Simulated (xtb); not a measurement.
**Energy and gradient calculation of CF3O3S (charge −1)**

The run: energy and gradient calculation of CF3O3S, charge −1, SMILES O=S(=O)([O-])C(F)(F)F. Method and program: GFN1-xTB (xtb 6.7.1).

A bond length was changed on purpose from its optimised value.

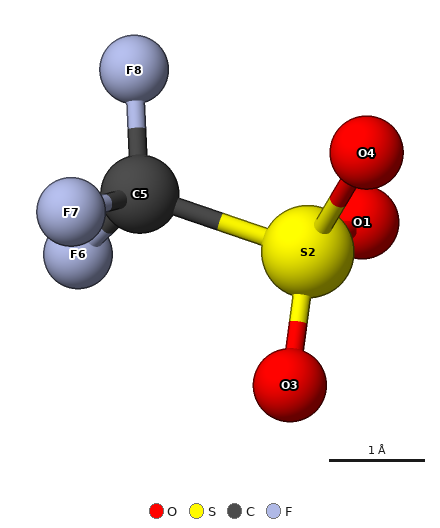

The structure (ball-and-stick view, seen at a tilt; atoms are numbered from 1 in the order of the input). Bond lengths as drawn: C–F 1.34 Å, C–S 1.88 Å and O–S 1.45 to 1.88 Å.

### Input (struc.xyz)
```
8

O     -0.96063    -1.48719     1.07605
S      0.15317    -0.95128     0.32564
O      1.45895    -1.15060     0.91380
O      0.05812    -1.16887    -1.53951
C     -0.09037     0.90162     0.52054
F     -0.04690     1.28989     1.80545
F      0.85427     1.60514    -0.12482
F     -1.27309     1.31277     0.03557
```

Launch command:
```bash
xtb struc.xyz --grad -c -1 --json --gfn 1 > run.log 2> xtb.err
```

### What the program printed
```
* xtb version 6.7.1
   ID    Z sym.   atoms
    1    8 O      1, 3, 4
    2   16 S      2
    3    6 C      5
    4    9 F      6-8

           -------------------------------------------------
          |                Calculation Setup                |
           -------------------------------------------------

          program call               : xtb struc.xyz --grad -c -1 --json --gfn 1
          coordinate file            : struc.xyz
          omp threads                :                     1

           -------------------------------------------------
          |                 G F N 1 - x T B                 |
           -------------------------------------------------

      * Hamiltonian:
        H0-scaling (s, p, d)           1.850000    2.250000    2.000000
        zeta-weighting                 0.000000
      * Dispersion:
        s8                             2.400000
        a1                             0.630000
        a2                             5.000000
        s9                             0.000000
      * Repulsion:
        kExp                           1.500000
        rExp                           1.000000
      * Coulomb:
        alpha                          2.000000
        third order                    atomic
        anisotropic                    false
      * Halogen bond correction:
        rad-scale                      1.300000
        damping                        0.440000

          ...................................................
          :                      SETUP                      :
          :.................................................:
          :  # basis functions                  38          :
          :  # atomic orbitals                  37          :
          :  # shells                           17          :
          :  # electrons                        50          :
          :  # halogen bonds                     0          :
          :  max. iterations                   250          :
          :  Hamiltonian                  GFN1-xTB          :
          :  restarted?                      false          :
          :  GBSA solvation                  false          :
          :  PC potential                    false          :
          :  electronic temp.          300.0000000     K    :
          :  accuracy                    1.0000000          :
          :  -> integral cutoff          0.2500000E+02      :
          :  -> integral neglect         0.1000000E-07      :
          :  -> SCF convergence          0.1000000E-05 Eh   :
          :  -> wf. convergence          0.2000000E-04 e    :
          :  Broyden damping             0.4000000          :
          :  net charge                         -1          :
          :  unpaired electrons                  0          :
          ...................................................

 iter      E             dE          RMSdq      gap      omega  full diag
   1    -35.1139318 -0.351139E+02  0.777E+00    3.80       0.0  T
   2    -35.3002454 -0.186314E+00  0.591E+00    3.12       1.0  T
   3    -35.4617324 -0.161487E+00  0.312E+00    3.33       1.0  T
   4    -35.3736963  0.880361E-01  0.295E+00    4.25       1.0  T
   5    -35.5403467 -0.166650E+00  0.109E-01    3.50       1.0  T
   6    -35.5404408 -0.940796E-04  0.563E-02    3.52       1.0  T
   7    -35.5404255  0.153489E-04  0.395E-02    3.53       1.0  T
   8    -35.5404356 -0.101027E-04  0.287E-02    3.53       1.2  T
   9    -35.5404469 -0.112839E-04  0.717E-04    3.52      49.3  T
  10    -35.5404469 -0.594504E-08  0.117E-04    3.52     302.9  T
  11    -35.5404469 -0.235289E-09  0.368E-05    3.52     960.0  T

   *** convergence criteria satisfied after 11 iterations ***

         #    Occupation            Energy/Eh            Energy/eV
      -------------------------------------------------------------
         1        2.0000           -0.8484306             -23.0870
       ...           ...                  ...                  ...
        19        2.0000           -0.4264204             -11.6035
        20        2.0000           -0.3827960             -10.4164
        21        2.0000           -0.3638848              -9.9018
        22        2.0000           -0.3573920              -9.7251
        23        2.0000           -0.3250013              -8.8437
        24        2.0000           -0.2761290              -7.5139
        25        2.0000           -0.2750576              -7.4847 (HOMO)
        26                         -0.1455745              -3.9613 (LUMO)
        27                         -0.0547532              -1.4899
        28                         -0.0135005              -0.3674
        29                          0.0161444               0.4393
        30                          0.1077581               2.9322
       ...                                ...                  ...
        37                          1.2912872              35.1377
      -------------------------------------------------------------
                  HL-Gap            0.1294831 Eh            3.5234 eV
             Fermi-level           -0.2103161 Eh           -5.7230 eV

 SCC (total)                   0 d,  0 h,  0 min,  0.006 sec
 SCC setup                      ...        0 min,  0.000 sec (  0.868%)
 Dispersion                     ...        0 min,  0.000 sec (  0.367%)
 classical contributions        ...        0 min,  0.000 sec (  0.166%)
 integral evaluation            ...        0 min,  0.001 sec ( 24.934%)
 iterations                     ...        0 min,  0.002 sec ( 33.125%)
 molecular gradient             ...        0 min,  0.002 sec ( 39.052%)
 printout                       ...        0 min,  0.000 sec (  1.339%)

         :::::::::::::::::::::::::::::::::::::::::::::::::::::
         ::                     SUMMARY                     ::
         :::::::::::::::::::::::::::::::::::::::::::::::::::::
         :: total energy             -35.460316776193 Eh    ::
         :: gradient norm              0.182725456997 Eh/a0 ::
         :: HOMO-LUMO gap              3.523414194005 eV    ::
         ::.................................................::
         :: SCC energy               -35.540446868768 Eh    ::
         :: -> electrostatic           0.268567588784 Eh    ::
         :: repulsion energy           0.082931191271 Eh    ::
         :: dispersion energy         -0.002801098695 Eh    ::
         :: halogen bond corr.         0.000000000000 Eh    ::
         :: add. restraining           0.000000000000 Eh    ::
         :: total charge              -1.000000000000 e     ::
         :::::::::::::::::::::::::::::::::::::::::::::::::::::

           -------------------------------------------------
          |                Property Printout                |
           -------------------------------------------------

    * Orbital Energies and Occupations

         #    Occupation            Energy/Eh            Energy/eV
      -------------------------------------------------------------
         1        2.0000           -0.8484306             -23.0870
       ...           ...                  ...                  ...
        13        2.0000           -0.4504794             -12.2582
        14        2.0000           -0.4469675             -12.1626
        15        2.0000           -0.4438731             -12.0784
        16        2.0000           -0.4408401             -11.9959
        17        2.0000           -0.4289502             -11.6723
        18        2.0000           -0.4284232             -11.6580
        19        2.0000           -0.4264204             -11.6035
        20        2.0000           -0.3827960             -10.4164
        21        2.0000           -0.3638848              -9.9018
        22        2.0000           -0.3573920              -9.7251
        23        2.0000           -0.3250013              -8.8437
        24        2.0000           -0.2761290              -7.5139
        25        2.0000           -0.2750576              -7.4847 (HOMO)
        26                         -0.1455745              -3.9613 (LUMO)
        27                         -0.0547532              -1.4899
        28                         -0.0135005              -0.3674
        29                          0.0161444               0.4393
        30                          0.1077581               2.9322
        31                          0.1358531               3.6968
        32                          0.1514350               4.1208
        33                          0.1933823               5.2622
        34                          0.2123957               5.7796
        35                          0.2789710               7.5912
        36                          0.7949510              21.6317
        37                          1.2912872              35.1377
      -------------------------------------------------------------
                  HL-Gap            0.1294831 Eh            3.5234 eV
             Fermi-level           -0.2103161 Eh           -5.7230 eV

  Mulliken/CM5 charges         n(s)   n(p)   n(d)
     1O    -0.42225 -0.46616   1.731  4.691  0.000
     2S     0.53400  0.62490   1.724  2.789  0.953
     3O    -0.42214 -0.46607   1.731  4.691  0.000
     4O    -0.61005 -0.62529   1.904  4.706  0.000
     5C     0.65967  0.72794   1.045  2.295  0.000
     6F    -0.24960 -0.26824   1.821  5.428  0.000
     7F    -0.24483 -0.26354   1.819  5.426  0.000
     8F    -0.24481 -0.26353   1.819  5.426  0.000

Wiberg/Mayer (AO) data.
largest (>0.10) Wiberg bond orders for each atom

 ---------------------------------------------------------------------------
     #   Z sym  total        # sym  WBO       # sym  WBO       # sym  WBO
 ---------------------------------------------------------------------------
     1   8 O    2.041 --     2 S    1.662     4 O    0.152     3 O    0.131
     2  16 S    5.095 --     3 O    1.662     1 O    1.662     4 O    1.042
                             5 C    0.663
     3   8 O    2.041 --     2 S    1.662     4 O    0.152     1 O    0.131
     4   8 O    1.461 --     2 S    1.042     3 O    0.152     1 O    0.152
     5   6 C    3.709 --     8 F    0.938     7 F    0.938     6 F    0.932
                             2 S    0.663
     6   9 F    1.064 --     5 C    0.932
     7   9 F    1.065 --     5 C    0.938
     8   9 F    1.065 --     5 C    0.938
 ---------------------------------------------------------------------------

Topologies differ in total number of bonds
Writing topology from bond orders to xtbtopo.mol

 dipole moment from electron density (au)
     X       Y       Z
  -0.2300   1.8933   0.4929  total (Debye):    5.007

           -------------------------------------------------
          | TOTAL ENERGY              -35.460316776193 Eh   |
          | GRADIENT NORM               0.182725456997 Eh/α |
          | HOMO-LUMO GAP               3.523414194005 eV   |
           -------------------------------------------------

------------------------------------------------------------------------
------------------------------------------------------------------------
 total:
 *  cpu-time:     0 d,  0 h,  0 min,  0.010 sec
 * ratio c/w:     0.999 speedup
 SCF:
 *  cpu-time:     0 d,  0 h,  0 min,  0.006 sec
 * ratio c/w:     1.000 speedup
```

### Standard error
```
normal termination of xtb
```

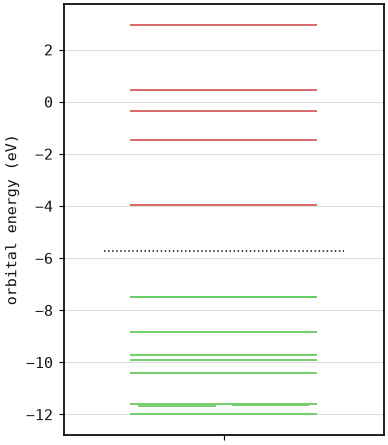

Orbital energies near the frontier; the dotted line parts filled from empty levels, and levels within 0.02 eV of each other stand side by side. Highest filled −7.48 eV, lowest empty −3.96 eV, 3.52 eV apart.

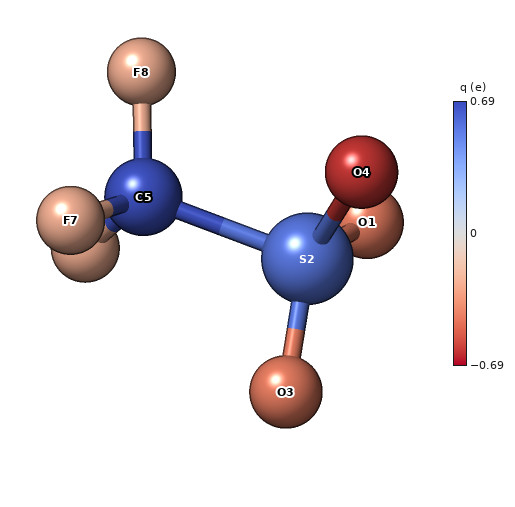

Mulliken charges, as the colour of each atom (ball-and-stick view, seen at a tilt; atoms are numbered from 1 in the order of the input). By element: O −0.61 to −0.42, S +0.53, C +0.66 and F −0.25 to −0.24 e.

### Summary

- outcome: converged
- electrons treated: 50
- total energy: −35.460317 hartree
- dispersion energy: −0.002801 hartree
- basis functions: 38
- largest force: 7.031 eV/Å
- HOMO: −7.48 eV
- LUMO: −3.96 eV
- hardware: 1 thread of AMD EPYC (Zen 5), 192 GiB of memory available, shared host
- peak memory: 0.07 GiB
